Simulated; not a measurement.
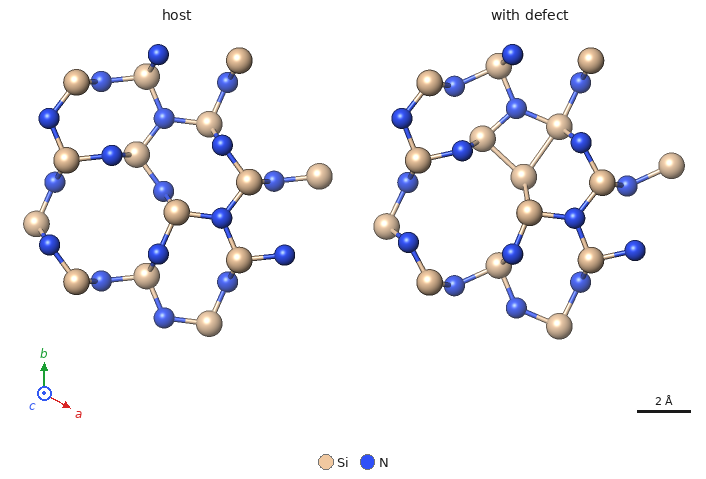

Left: perfect Si3N4. Right: the same region with one point defect, after relaxing the atoms in a supercell of 42 sites. A ball-and-stick model of the atoms within 6.0 Å of one point, in a slice 5.0 Å thick across the line of sight, seen along the c axis.

All numbers below come from an electronic-structure code, DFT, PBEsol, PAW, plane waves. (plane-wave cutoff 420 eV; k-point mesh 1 × 1 × 1; mesh shifted by (0.25, 0.25, 0.25); collinear spin) Fermi-Dirac smearing of 0.01 eV. A uniform background neutralises the charged cell. The axes drawn are those of the host's conventional cell.

**What kind of defect was made?**

A nitrogen atom is replaced by silicon.

The charge state of the cell is −2.

**How does the lattice respond?**

In the host the N atom has 3 Si at 1.74 Å; the Si atom ends with 4 Si at 2.11 to 2.35 Å. Of the host's atoms, a silicon atom moves furthest from its site, by 0.67 Å. The Si atom itself moves 0.62 Å from where it was put. The cell's net moment is 1.00 μB.

Limits of the set-up: the periodic images lie only 7.6 Å apart, so the values are limited by the cell's size; the cell is charged, on a uniform background, and energies carry no finite-size correction.

The PBEsol relaxation behind this (42 atoms in its input) took 50 s on 7 threads of Arm Neoverse V2. Command: `dft run in.yaml --threads 7 --pin off --max-ram 13300MiB --runs-dir r --events-out ev --progress --plain`. The machine was shared, and the program was a development build.
